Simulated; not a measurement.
System: ZrPbI$_{6}$.

Input

```
crystal:
  lattice:
    - [5.46051531, 0.0, 0.0]
    - [0.0, 5.46051531, 0.0]
    - [0.0, 0.0, 12.15747708]
  atoms:
    - { symbol: Zr, position: [0.5, 0.5, 0.5] }
    - { symbol: I, position: [0.5, 0.5, 0.0] }
    - { symbol: I, position: [0.0, 0.0, 0.5] }
    - { symbol: I, position: [0.0, 0.5, 0.25109726] }
    - { symbol: I, position: [0.5, 0.0, 0.74890274] }
    - { symbol: I, position: [0.5, 0.0, 0.25109726] }
    - { symbol: I, position: [0.0, 0.5, 0.74890274] }
    - { symbol: Pb, position: [0.0, 0.0, 0.0] }
kpoints:
  mp_grid: { grid: [4, 4, 2] }
hamiltonian:
  xc: pbesol
scf:
  occupations: { method: fermi_dirac, width: 0.03 }
relax:
  f_tol: 0.01
  cell: {}
  max_steps: 120
output:
  write_density: true
  write_potential: true
  elf: true
  volumetric_format: npy
```

Launched as:

```sh
dft run input.yaml --threads 4 --pin off --max-ram 4608MiB --backend cpu --events-out ev --progress --plain --runs-dir out
```

Below, planes, directions and counts refer to the conventional cell (a = 5.19 Å, b = 5.19 Å, c = 9.02 Å, α = 90.00°, β = 90.00°, γ = 90.00°).

The fields are those of the run's last geometry, not of the input's.

Space group P4/mmm; a cell that goes back to a database of computed crystals (as listed there, or changed since), not necessarily the ambient phase; started from the TaNbAl6-123 prototype, which need not be the ambient phase.

Theory: DFT, PBEsol, plane waves, PAW.

What can the converged valence pseudo-density and electron localisation function tell about the bonding?

Answer. Zr–I (3.67 Å): ρ is about 0.1 e/Å³ halfway, with its minimum of 0.09 e/Å³ about 1.7 Å from Zr; the ELF peaks at about 0.70 in the valence shell of I, 1.2 Å from its nucleus, and drops to about 0.05 between the two atoms (no localised pair shows between them).
Pb–I (3.67 Å): the density is about 0.09 e/Å³ at the midpoint; the ELF peaks at about 0.75 in the valence shell of I, 1.3 Å from its nucleus, and drops to about 0.15 between the two atoms.

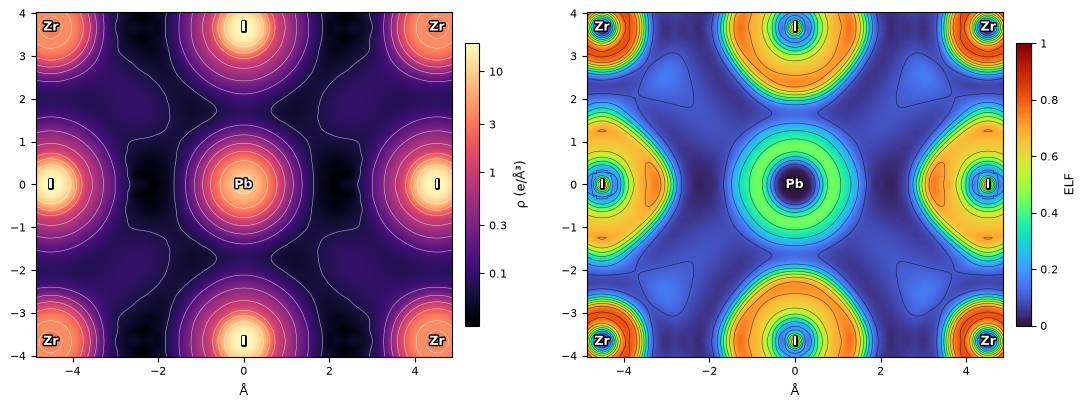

Computed valence pseudo-density and electron localisation function on the (11̄0) plane of the conventional cell, in this order. 

Timing: the PBEsol relaxation behind this (8 atoms in its input) took 65 s of wall time on 4 threads of Arm Neoverse V1, with a peak memory of 1.1 GiB. The host was shared, and the program was a development build.
